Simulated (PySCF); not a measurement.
# N2H (dinitrogen monohydride): NEVPT2(3,3)/STO-3G

What is the energy change on altering one bond length of N2H (dinitrogen monohydride) at NEVPT2(3,3)/STO-3G? Input form: a Python script.

The calculation is run with PySCF 2.14.0.

10 further runs of the same task are left out: 10 set aside as unsound or not needed.

### Step 1. The system as given

N2H: 3 atoms, total charge 0, spin state doublet. SMILES: `[N]=N`. The shape is that of a GFN2-xTB optimisation.

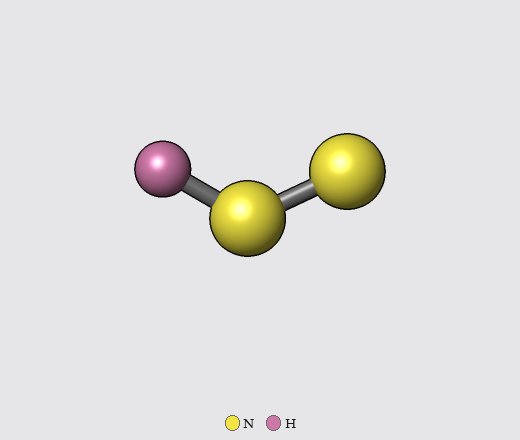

The structure, seen from a chosen angle (nitrogen yellow, hydrogen pink).

### Step 2. A single-point energy at NEVPT2(3,3)/STO-3G

File input.py:

```python
import numpy
from pyscf import gto, scf, mp, mcscf, mrpt

mol = gto.M(
    atom='''
N        0.715210      -0.640440       0.325220
N       -0.243160      -0.185380      -0.152740
H       -0.472040       0.825820      -0.172480
''',
    max_memory=1860,
    spin=1,
    basis='sto-3g',
    verbose=3,
)

mf = scf.ROHF(mol)
mf.conv_tol = 1e-10
mf.kernel()
if not mf.converged:
    mf = mf.newton().run(mf.mo_coeff, mf.mo_occ)

pt = mp.MP2(scf.addons.convert_to_uhf(mf)).run()
noons, natorbs = mcscf.addons.make_natural_orbitals(pt)
print('natural occupations', numpy.round(noons[:40], 4))
cas = mcscf.CASSCF(mf, 3, 3)
cas.fix_spin_(ss=0.75)
cas.natorb = True
cas.kernel(natorbs)
e_pt2 = mrpt.NEVPT(cas).kernel()
etot = cas.e_tot + e_pt2
print(f'total energy: {etot:.8f} hartree')
```

Started as:

```bash
OMP_NUM_THREADS=1 python input.py
```

The program printed:

```text
converged SCF energy = -107.976546424066
E(UMP2) = -108.091026869258  E_corr = -0.114480445192176
E(SCS-UMP2) = -108.090998096527  E_corr = -0.114451672461018
natural occupations [2.     2.     1.9965 1.9916 1.9817 1.9783 1.9453 1.0137 0.0593 0.0199
 0.0137]
CASSCF energy = -108.019877816303
CASCI E = -108.019877816303  E(CI) = -2.94824185109789  S^2 = 0.7500000
Sr    (-1)',   E = -0.00097807180361
Si    (+1)',   E = -0.01041354113549
Sijrs (0)  ,   E = -0.02110796223010
Sijr  (+1) ,   E = -0.00926433354828
Srsi  (-1) ,   E = -0.00192939231185
Srs   (-2) ,   E = -0.00021923527483
Sij   (+2) ,   E = -0.00245237717409
Sir   (0)' ,   E = -0.02612539017110
Nevpt2 Energy = -0.072490303649336
total energy: -108.09236812 hartree
```

It took 0.82 s on 1 thread of Arm Neoverse V1, shared host; peak memory 0.12 GiB.

### Step 3. The distorted shape at the same level

File job.py:

```python
import numpy
from pyscf import gto, scf, mp, mcscf, mrpt

mol = gto.M(
    atom='''
N      1.697550    -2.738893     0.644417
N     -0.113506    -1.878955    -0.258796
H     -0.892026     1.560574    -0.325940
''',
    unit='bohr',
    verbose=3,
    basis='sto-3g',
    max_memory=1860,
    spin=1,
)

calc0 = scf.ROHF(mol)
calc0.conv_tol = 1e-10
calc0.kernel()
if not calc0.converged:
    calc0 = calc0.newton().run(calc0.mo_coeff, calc0.mo_occ)

pt = mp.MP2(scf.addons.convert_to_uhf(calc0)).run()
noons, natorbs = mcscf.addons.make_natural_orbitals(pt)
print('natural occupations', numpy.round(noons[:40], 4))
cas = mcscf.CASSCF(calc0, 3, 3)
cas.fix_spin_(ss=0.75)
cas.natorb = True
cas.kernel(natorbs)
e_pt2 = mrpt.NEVPT(cas).kernel()
e_tot = cas.e_tot + e_pt2
print('E(%s) = %.9f' % ('NEVPT2', e_tot))
```

Started as:

```bash
OMP_NUM_THREADS=1 python job.py
```

The program printed:

```text
converged SCF energy = -107.951273376058
E(UMP2) = -108.129159799417  E_corr = -0.177886423359486
E(SCS-UMP2) = -108.123582401289  E_corr = -0.172309025231745
natural occupations [2.     2.     1.9962 1.9925 1.9739 1.9266 1.9237 1.0005 0.0814 0.0781
 0.027 ]
CASSCF energy = -107.995144615453
CASCI E = -107.995144615453  E(CI) = -2.59277782099630  S^2 = 0.7500000
Sr    (-1)',   E = -0.00037908798299
Si    (+1)',   E = -0.00072556230555
Sijrs (0)  ,   E = -0.06305735848998
Sijr  (+1) ,   E = -0.00148831577768
Srsi  (-1) ,   E = -0.00079512685819
Srs   (-2) ,   E = -0.00022719866442
Sij   (+2) ,   E = -0.00272062137454
Sir   (0)' ,   E = -0.05400411620575
Nevpt2 Energy = -0.123397387659100
E(NEVPT2) = -108.118542003
```

Run time: 0.81 s. Hardware: 1 thread of Arm Neoverse V1, shared host; peak memory 0.12 GiB.

### Step 4. Outcome

At NEVPT2(3,3)/STO-3G:

| quantity | value |
| --- | --- |
| first shape: total energy | -108.09237 Eh |
| first shape: dipole moment (Hartree–Fock density) | 1.93 D |
| distorted shape: total energy | -108.11854 Eh |
| distorted shape: dipole moment (Hartree–Fock density) | 0.02 D |
| energy change with the N2–H3 bond stretched from 1.037 to 1.867 Å | -0.712 eV |

In words: With the N2–H3 bond stretched from 1.037 to 1.867 Å the energy falls by 0.71 eV (68.7 kJ/mol). The first shape isn't relaxed at this level, so the change isn't measured from a minimum. The minimal basis adds a large error of its own. Mulliken charges (first shape) of the mean-field density run from -0.21 on N2 to +0.21 on H3.
